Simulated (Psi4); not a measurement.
# BHCl2O (BCl2(OH)) at UHF-D3(BJ)/pcSseg-2 (density fitting)

What is the energy change on altering one bond length of BHCl2O (BCl2(OH)) at UHF-D3(BJ)/pcSseg-2 (density fitting)? 

The calculation is run with Psi4 1.11.

2 further runs of the same task are left out: 1 that didn't finish, 1 set aside as unsound or not needed.

### Step 1. The molecule

BHCl2O: 5 atoms, total charge 0, spin state singlet. SMILES: `OB(Cl)Cl`. The shape is that of a GFN2-xTB (4 decimals) optimisation.

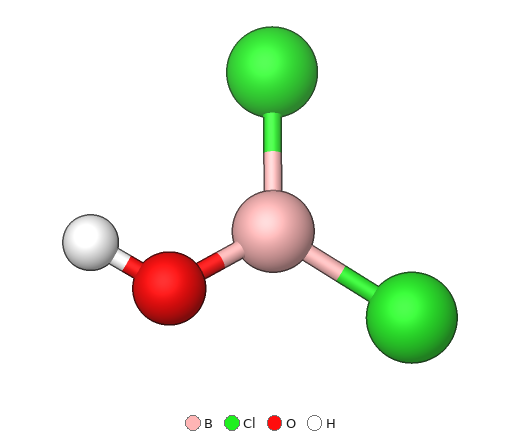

Viewed from a chosen angle; boron pink, chlorine green, oxygen red, hydrogen white.

### Step 2. Energy and forces at UHF-D3(BJ)/pcSseg-2 (density fitting)

Input file bcl2ho.sdf:

```

     RDKit          3D

  5  4  0  0  0  0  0  0  0  0999 V2000
    0.2534    0.1877   -0.0660 B   0  0  0  0  0  0  0  0  0  0  0  0
    1.9476    0.3145   -0.3378 Cl  0  0  0  0  0  0  0  0  0  0  0  0
   -0.7520    1.6191   -0.1432 Cl  0  0  0  0  0  0  0  0  0  0  0  0
   -0.2535   -1.0108    0.1975 O   0  0  0  0  0  0  0  0  0  0  0  0
   -1.1956   -1.1105    0.3495 H   0  0  0  0  0  0  0  0  0  0  0  0
  2  1  1  0
  3  1  1  0
  4  1  1  0
  5  4  1  0
M  END
$$$$
```

Input file job.py:

```python
import psi4
from rdkit import Chem

psi4.set_memory('1600 MB')
psi4.set_num_threads(1)
psi4.set_output_file('output.dat', False)

rd = Chem.SDMolSupplier('bcl2ho.sdf', removeHs=False, sanitize=False)[0]
xyz = rd.GetConformer().GetPositions()
atoms = '\n'.join(f'{a.GetSymbol()} {x:.4f} {y:.4f} {z:.4f}' for a, (x, y, z) in zip(rd.GetAtoms(), xyz))
molecule = psi4.geometry('0 1\n' + atoms + '')

psi4.set_options(dict(basis='pcSseg-2', reference='uhf'))

result = psi4.gradient("hf-d3bj2b", molecule=molecule)
print('gradient / Eh bohr^-1')
print(result.np.round(6))
```

Command:

```
$ python job.py
```

output.dat:

```text
[...]
  Running in c1 symmetry.
[...]
  Nuclear repulsion =  184.269064916670175
[...]
  Multiplicity = 1
[...]
  Nalpha       = 24
  Nbeta        = 24
[...]
    Number of basis functions: 172
[...]
   @DF-UHF iter   1: -1019.29122501269228   -4.39213e-01   2.95570e-03 DIIS/ADIIS
[...]
   @DF-UHF iter  11: -1019.38141815330016   -2.28511e-11   8.50196e-09 DIIS
[...]
   @S^2 Observed:                0.000000000E+00
[...]
    Orbital Energies [Eh]
    ---------------------
    Alpha Occupied:
       1A   -104.849987     2A   -104.844649     3A    -20.603688
       4A    -10.572883     5A    -10.568030     6A     -8.041533
       7A     -8.040420     8A     -8.040302     9A     -8.036732
      10A     -8.035527    11A     -8.035370    12A     -7.732682
      13A     -1.416239    14A     -1.145125    15A     -1.107741
      16A     -0.810494    17A     -0.671334    18A     -0.634999
      19A     -0.602648    20A     -0.540262    21A     -0.497585
      22A     -0.496519    23A     -0.473338    24A     -0.457519
    Alpha Virtual:
      25A      0.096200    26A      0.125237    27A      0.155118
[...]
  @DF-UHF Final Energy: -1019.38141815330016
   => Energetics <=
    Nuclear Repulsion Energy =            184.2690649166701746
    One-Electron Energy =               -1774.7250982971845588
    Two-Electron Energy =                 571.1069410791357086
    Total Energy =                      -1019.3814181533001602
  UHF NO Occupations:
  HONO-2 :   22  A 2.0000000
  HONO-1 :   23  A 2.0000000
[...]
 Multipole Moments:
 ------------------------------------------------------------------------------------
     Multipole            Electronic (a.u.)      Nuclear  (a.u.)        Total (a.u.)
 ------------------------------------------------------------------------------------
 L = 1.  Multiply by 2.5417464519 to convert [e a0] to [Debye]
 Dipole X            :          1.0021822           -1.7183162           -0.7161340
 Dipole Y            :          1.7291018           -2.0095428           -0.2804410
 Dipole Z            :         -0.4192429            0.5678801            0.1486373
 Magnitude           :                                                    0.7833186
[...]
  -Total Gradient:
     Atom            X                  Y                   Z
    ------   -----------------  -----------------  -----------------
       1        0.014929781783     0.010165604753    -0.003685854053
       2       -0.012906793621    -0.002172347330     0.002196093571
       3        0.002703379544    -0.002526450088    -0.000023347460
       4        0.018068581242     0.003597427210    -0.003144534525
       5       -0.022794948944    -0.009064234549     0.004657642468
[...]
```

The script printed:

```text
gradient / Eh bohr^-1
[[ 1.4930e-02  1.0166e-02 -3.6860e-03]
 [-1.2907e-02 -2.1720e-03  2.1960e-03]
 [ 2.7030e-03 -2.5260e-03 -2.3000e-05]
 [ 1.8069e-02  3.5970e-03 -3.1450e-03]
 [-2.2795e-02 -9.0640e-03  4.6580e-03]]
```

Run time: 11 s. Hardware: 1 thread of Intel Xeon 6975P-C (Granite Rapids), shared host; peak memory 0.38 GiB.

### Step 3. The distorted shape, same level

Input file calc.in:

```
memory 1600 mb

molecule system {
  0 1
  B      0.304125     0.307564    -0.092408
  Cl     1.998295     0.434404    -0.364158
  Cl    -0.701265     1.738924    -0.169528
  O     -0.253500    -1.010790     0.197520
  H     -1.195570    -1.110540     0.349500
  symmetry c1
}

set {
  basis pcSseg-2
  reference uhf
  guess_mix true
}

gradient("hf-d3bj2b")
print_variables()
```

Command:

```
$ psi4 -i calc.in -o calc.out -n 1
```

calc.out:

```text
[...]
  Running in c1 symmetry.
[...]
  Nuclear repulsion =  180.375228079672041
[...]
  Multiplicity = 1
[...]
  Nalpha       = 24
  Nbeta        = 24
[...]
    Number of basis functions: 172
[...]
   @DF-UHF iter   1: -1019.27110681569070   -5.85543e-01   2.98186e-03 DIIS/ADIIS
[...]
   @DF-UHF iter  16: -1019.36706925518058   -1.10276e-11   7.19959e-09 DIIS
[...]
   @S^2 Observed:                3.080202760E-12
[...]
    Orbital Energies [Eh]
    ---------------------
    Alpha Occupied:
       1A   -104.858719     2A   -104.855596     3A    -20.591426
       4A    -10.581195     5A    -10.578529     6A     -8.049828
       7A     -8.048728     8A     -8.048582     9A     -8.047211
      10A     -8.046024    11A     -8.045843    12A     -7.757080
      13A     -1.368795    14A     -1.153774    15A     -1.114414
      16A     -0.770963    17A     -0.664973    18A     -0.619358
      19A     -0.573792    20A     -0.548968    21A     -0.500667
      22A     -0.498761    23A     -0.479695    24A     -0.464800
    Alpha Virtual:
      25A      0.100745    26A      0.110095    27A      0.153965
[...]
  @DF-UHF Final Energy: -1019.36706925518058
   => Energetics <=
    Nuclear Repulsion Energy =            180.3752280796720413
    One-Electron Energy =               -1766.8870286866192600
    Two-Electron Energy =                 567.1757909989522659
    Total Energy =                      -1019.3670692551805814
  UHF NO Occupations:
  HONO-2 :   22  A 2.0000000
  HONO-1 :   23  A 2.0000000
[...]
 Multipole Moments:
 ------------------------------------------------------------------------------------
     Multipole            Electronic (a.u.)      Nuclear  (a.u.)        Total (a.u.)
 ------------------------------------------------------------------------------------
 L = 1.  Multiply by 2.5417464519 to convert [e a0] to [Debye]
 Dipole X            :          1.1992316           -1.7823006           -0.5830689
 Dipole Y            :          2.1367256           -2.1608540           -0.0241283
 Dipole Z            :         -0.5126708            0.6011813            0.0885105
 Magnitude           :                                                    0.5902421
[...]
  -Total Gradient:
     Atom            X                  Y                   Z
    ------   -----------------  -----------------  -----------------
       1        0.046567468544     0.075307877822    -0.018611606206
       2       -0.004406542424     0.002461454985     0.000212195201
       3        0.000180783905     0.005487532207    -0.000914843155
       4       -0.019853532911    -0.069791536735     0.013986175149
       5       -0.022488177118    -0.013465328294     0.005328079010
[...]
```

It took 11 s on 1 thread of Intel Xeon 6975P-C (Granite Rapids), shared host; peak memory 0.35 GiB.

### Step 4. What came out

Level: UHF-D3(BJ)/pcSseg-2 (density fitting).

```
                                                         quantity           value
                                        first shape: total energy  -1019.38142 Eh
                                       first shape: dipole moment          1.99 D
                                         first shape: HOMO energy       -12.45 eV
                                         first shape: LUMO energy         2.62 eV
                                       first shape: HOMO–LUMO gap        15.07 eV
                                   first shape: dispersion energy   -84.87 kJ/mol
                            first shape: largest force on an atom      1.284 eV/Å
                                    distorted shape: total energy  -1019.36707 Eh
                                   distorted shape: dipole moment          1.50 D
                                     distorted shape: HOMO energy       -12.65 eV
                                     distorted shape: LUMO energy         2.74 eV
                                   distorted shape: HOMO–LUMO gap        15.39 eV
                               distorted shape: dispersion energy   -81.55 kJ/mol
                        distorted shape: largest force on an atom      4.653 eV/Å
energy change with the B1–O4 bond stretched from 1.328 to 1.461 Å        0.390 eV
```

In words: With the B1–O4 bond stretched from 1.328 to 1.461 Å the energy rises by 0.39 eV (37.7 kJ/mol). The first shape isn't relaxed at this level, so the change isn't measured from a minimum. The largest force (first shape) is 1.28 eV/Å: the shape isn't a stationary point for this species at this level.
